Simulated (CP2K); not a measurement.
**H3O+ (oxonium) at B3LYP/6-31G(d) (spherical functions)**

Aim: the energy change on altering one bond length of H3O+ (oxonium) at B3LYP/6-31G* (spherical functions), from 2 runs. 

Program for the calculation: CP2K 2026.2.

5 further runs of the same task are left out: 1 that didn't finish, 4 set aside as unsound or not needed.

### Step 1. The system as given

H3O+: 4 atoms, total charge +1, spin state singlet. SMILES: `[OH3+]`. The shape is that of a PBE0-D4/def2-TZVP optimisation.

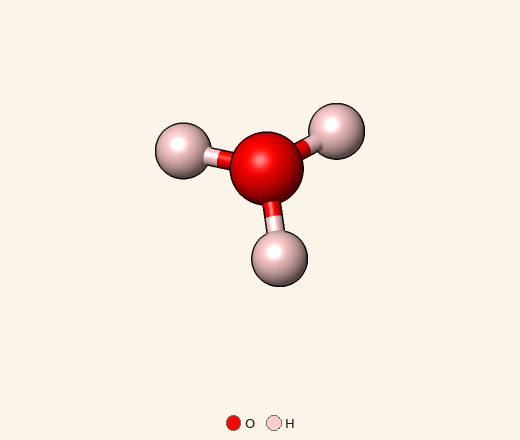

Viewed from a chosen angle; oxygen red, hydrogen pink.

### Step 2. A single-point energy at B3LYP/6-31G(d) (spherical functions)

molecule.inp

```
&GLOBAL
   PROJECT molecule
   RUN_TYPE ENERGY
   PRINT_LEVEL MEDIUM
&END GLOBAL

&FORCE_EVAL
   METHOD QS
   &DFT
      BASIS_SET_FILE_NAME ./6_31gs.basis
      POTENTIAL_FILE_NAME POTENTIAL
      CHARGE 1
      MULTIPLICITY 1
      &QS
         METHOD GAPW
         EPS_DEFAULT 1.0E-10
      &END QS
      &MGRID
         CUTOFF 280
         REL_CUTOFF 50
         NGRIDS 4
      &END MGRID
      &POISSON
         PERIODIC NONE
         POISSON_SOLVER MULTIPOLE
      &END POISSON
      &SCF
         SCF_GUESS ATOMIC
         EPS_SCF 1.0E-07
         MAX_SCF 150
         ADDED_MOS 3
         &DIAGONALIZATION
            ALGORITHM STANDARD
         &END DIAGONALIZATION
         &MIXING
            METHOD DIRECT_P_MIXING
            ALPHA 0.4
         &END MIXING
      &END SCF
      &XC
         &XC_FUNCTIONAL
            &HYB_GGA_XC_B3LYP
            &END HYB_GGA_XC_B3LYP
         &END XC_FUNCTIONAL
         &HF
            FRACTION 0.2
            &SCREENING
               EPS_SCHWARZ 1.0E-10
               SCREEN_ON_INITIAL_P F
            &END SCREENING
            &INTERACTION_POTENTIAL
               POTENTIAL_TYPE COULOMB
            &END INTERACTION_POTENTIAL
            &MEMORY
               MAX_MEMORY 1050
            &END MEMORY
         &END HF
      &END XC
      &PRINT
         &MOMENTS
            PERIODIC F
            REFERENCE COM
            MAX_MOMENT 1
         &END MOMENTS
         &MO ON
            ENERGIES T
            OCCUPATION_NUMBERS T
            NDIGITS 6
            &EACH
               QS_SCF 0
            &END EACH
            ADD_LAST NUMERIC
         &END MO
         &LOWDIN ON
         &END LOWDIN
         &HIRSHFELD OFF
         &END HIRSHFELD
      &END PRINT
   &END DFT
   &SUBSYS
      &CELL
         ABC [angstrom] 7.6 8.4 8.6
         PERIODIC NONE
      &END CELL
      &COORD
         O      0.181970    -0.056700    -0.052760
         H      0.219060     0.918440     0.015140
         H     -0.408890    -0.368290    -0.767380
         H      0.007860    -0.493450     0.805020
      &END COORD
      &TOPOLOGY
         &CENTER_COORDINATES
         &END CENTER_COORDINATES
      &END TOPOLOGY
      &KIND O
         BASIS_SET 6-31Gs
         POTENTIAL ALL
         LEBEDEV_GRID 194
         RADIAL_GRID 100
      &END KIND
      &KIND H
         BASIS_SET 6-31Gs
         POTENTIAL ALL
         LEBEDEV_GRID 194
         RADIAL_GRID 100
      &END KIND
   &END SUBSYS
&END FORCE_EVAL
```

Run with:

```bash
$ OMP_NUM_THREADS=1 cp2k.psmp -i molecule.inp > molecule.out 2>&1
```

Output:

```text
CP2K| version string:                                       CP2K version 2026.2
[...]
 GLOBAL| Method name                                                        CP2K
[...]
 GLOBAL| Run type                                                         ENERGY
[...]
 DFT| Spin restricted Kohn-Sham (RKS) calculation                            RKS
 DFT| Multiplicity                                                             1
[...]
 DFT| Charge                                                                   1
[...]
 FUNCTIONAL| HYB_GGA_XC_B3LYP:
[...]
 QS| Method:                                                                GAPW
[...]
 QS| Density cutoff [a.u.]:                                                140.0
[...]
 QS| Relative density cutoff [a.u.]:                                        25.0
[...]
                             - Atoms:                                          4
[...]
                             - Spherical basis functions:                     20
[...]
 Number of electrons:                                                         10
[...]
     1 P_Mix/Diag. 0.40E+00    0.9     0.71236942       -72.6460395889 -7.26E+01
[...]
    11 DIIS/Diag.  0.33E-06    0.6     0.00000008       -76.6865467503 -1.71E-13
  *** SCF run converged in    11 steps ***
[...]
  Overlap energy of the core charge distribution:               0.00000008234522
  Self energy of the core charge distribution:                -77.14154210447671
  Core Hamiltonian energy:                                     -5.05557660423481
  Hartree energy:                                              22.51530113573807
  Exchange-correlation energy:                                 -3.53826609759832
  Hartree-Fock Exchange energy:                                -1.80181826904825
[...]
                     Mulliken Population Analysis
 #  Atom  Element  Kind  Atomic population                           Net charge
       1     O        1          8.670037                             -0.670037
       2     H        2          0.443319                              0.556681
       3     H        2          0.443336                              0.556664
       4     H        2          0.443308                              0.556692
 # Total charge                             10.000000                  1.000000
[...]
  Dipole moment [Debye]
    X= -0.1557236E+01 Y=  0.4854356E+00 Z=  0.4510936E+00  Total=      1.6923701
 ENERGY| Total FORCE_EVAL ( QS ) energy [hartree]            -76.686546750314491
[...]
```

Wall time 7.8 s (1 thread of Arm Neoverse V1, shared host); peak memory 0.39 GiB.

### Step 3. The distorted shape at the same level

molecule.xyz

```xyz
4

O      0.270577    -0.009973     0.054407
H      0.307667     0.965167     0.122307
H     -0.408890    -0.368290    -0.767380
H      0.096467    -0.446723     0.912187
```

calc.inp

```
&GLOBAL
  PROJECT calc
  RUN_TYPE ENERGY
  PRINT_LEVEL MEDIUM
&END GLOBAL

&FORCE_EVAL
  METHOD QS
  &DFT
    BASIS_SET_FILE_NAME ./6_31gs.basis
    POTENTIAL_FILE_NAME POTENTIAL
    CHARGE 1
    &QS
      METHOD GAPW
      EPS_DEFAULT 1.0E-10
    &END QS
    &MGRID
      CUTOFF 280
      REL_CUTOFF 50
      NGRIDS 4
    &END MGRID
    &POISSON
      PERIODIC NONE
      POISSON_SOLVER MULTIPOLE
    &END POISSON
    &SCF
      SCF_GUESS ATOMIC
      EPS_SCF 1.0E-07
      MAX_SCF 80
      ADDED_MOS 10
      &DIAGONALIZATION
        ALGORITHM STANDARD
      &END DIAGONALIZATION
      &MIXING
        METHOD DIRECT_P_MIXING
        ALPHA 0.4
      &END MIXING
    &END SCF
    &XC
      &XC_FUNCTIONAL
        &HYB_GGA_XC_B3LYP
        &END HYB_GGA_XC_B3LYP
      &END XC_FUNCTIONAL
      &HF
        FRACTION 0.2
        &SCREENING
          EPS_SCHWARZ 1.0E-10
        &END SCREENING
        &MEMORY
          MAX_MEMORY 1050
        &END MEMORY
      &END HF
    &END XC
    &PRINT
      &MOMENTS
        PERIODIC F
        REFERENCE COM
        MAX_MOMENT 1
      &END MOMENTS
      &MO ON
        ENERGIES T
        OCCUPATION_NUMBERS T
        NDIGITS 6
        &EACH
          QS_SCF 0
        &END EACH
        ADD_LAST NUMERIC
      &END MO
      &LOWDIN ON
      &END LOWDIN
      &HIRSHFELD OFF
      &END HIRSHFELD
    &END PRINT
  &END DFT
  &SUBSYS
    &CELL
      ABC 7.7 8.4 8.7
      PERIODIC NONE
    &END CELL
    &TOPOLOGY
      COORD_FILE_NAME molecule.xyz
      COORD_FILE_FORMAT XYZ
      &CENTER_COORDINATES
      &END CENTER_COORDINATES
    &END TOPOLOGY
    &KIND O
      BASIS_SET 6-31Gs
      POTENTIAL ALL
      LEBEDEV_GRID 194
      RADIAL_GRID 100
    &END KIND
    &KIND H
      BASIS_SET 6-31Gs
      POTENTIAL ALL
      LEBEDEV_GRID 194
      RADIAL_GRID 100
    &END KIND
  &END SUBSYS
&END FORCE_EVAL
```

Run with:

```bash
$ OMP_NUM_THREADS=1 cp2k.psmp -i calc.inp -o calc.out
```

Output:

```text
CP2K| version string:                                       CP2K version 2026.2
[...]
 GLOBAL| Method name                                                        CP2K
[...]
 GLOBAL| Run type                                                         ENERGY
[...]
 DFT| Spin restricted Kohn-Sham (RKS) calculation                            RKS
 DFT| Multiplicity                                                             1
[...]
 DFT| Charge                                                                   1
[...]
 FUNCTIONAL| HYB_GGA_XC_B3LYP:
[...]
 QS| Method:                                                                GAPW
[...]
 QS| Density cutoff [a.u.]:                                                140.0
[...]
 QS| Relative density cutoff [a.u.]:                                        25.0
[...]
                             - Atoms:                                          4
[...]
                             - Spherical basis functions:                     20
[...]
 Number of electrons:                                                         10
[...]
     1 P_Mix/Diag. 0.40E+00    0.9     0.71393470       -72.6011575751 -7.26E+01
[...]
    11 DIIS/Diag.  0.23E-06    0.6     0.00000005       -76.6753623230 -1.41E-12
  *** SCF run converged in    11 steps ***
[...]
  Overlap energy of the core charge distribution:               0.00000005499381
  Self energy of the core charge distribution:                -77.14154210447671
  Core Hamiltonian energy:                                     -5.22359214848572
  Hartree energy:                                              22.65002109987796
  Exchange-correlation energy:                                 -3.50119748604736
  Hartree-Fock Exchange energy:                                -1.79026094621872
[...]
                     Mulliken Population Analysis
 #  Atom  Element  Kind  Atomic population                           Net charge
       1     O        1          8.682814                             -0.682814
       2     H        2          0.446630                              0.553370
       3     H        2          0.423960                              0.576040
       4     H        2          0.446596                              0.553404
 # Total charge                             10.000000                  1.000000
[...]
  Dipole moment [Debye]
    X= -0.1789114E+01 Y=  0.3503177E+00 Z=  0.1478815E+00  Total=      1.8290763
 ENERGY| Total FORCE_EVAL ( QS ) energy [hartree]            -76.675362323027514
[...]
```

Run time: 7.8 s. Hardware: 1 thread of Arm Neoverse V1, shared host; peak memory 0.39 GiB.

### Step 4. What came out

At B3LYP/6-31G* (spherical functions):

```
                                                         quantity         value
                                        first shape: total energy  -76.68655 Eh
                                         first shape: HOMO energy     -20.19 eV
                                         first shape: LUMO energy      -7.20 eV
                                       first shape: HOMO–LUMO gap      13.00 eV
                                    distorted shape: total energy  -76.67536 Eh
                                     distorted shape: HOMO energy     -19.77 eV
                                     distorted shape: LUMO energy      -8.01 eV
                                   distorted shape: HOMO–LUMO gap      11.76 eV
energy change with the O1–H3 bond stretched from 0.978 to 1.125 Å      0.304 eV
```

What this shows: With the O1–H3 bond stretched from 0.978 to 1.125 Å the energy rises by 0.30 eV (7.0 kcal/mol). The first shape isn't relaxed at this level, so the change isn't measured from a minimum.
